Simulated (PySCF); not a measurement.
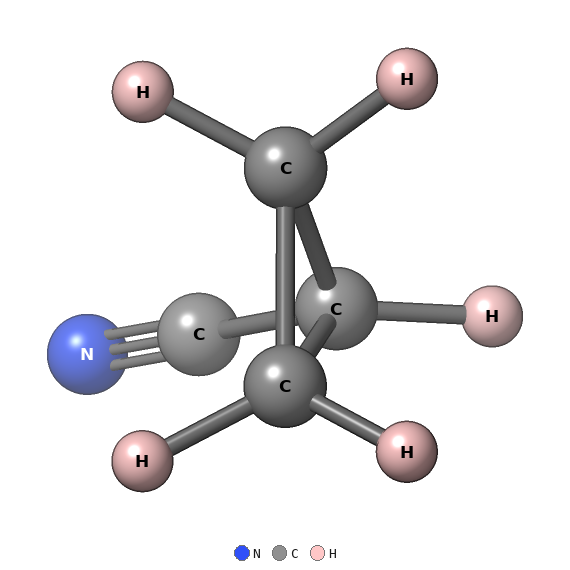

Atoms fade into the background with distance from the viewer. Computed geometry: PBE0-D3(BJ)/def2-SVP optimisation. No frequency run is at hand to confirm it as a minimum.

**List the symmetry elements and name the point group.**

It has 1 mirror plane, so the point group is Cs. The group has 2 operations. The geometry is achiral, and symmetry allows a dipole moment.

Run time: the PBE0-D3(BJ)/def2-SVP geometry optimisation behind this (10 atoms in its input) needed 12 s of wall time on one thread (processor not recorded).
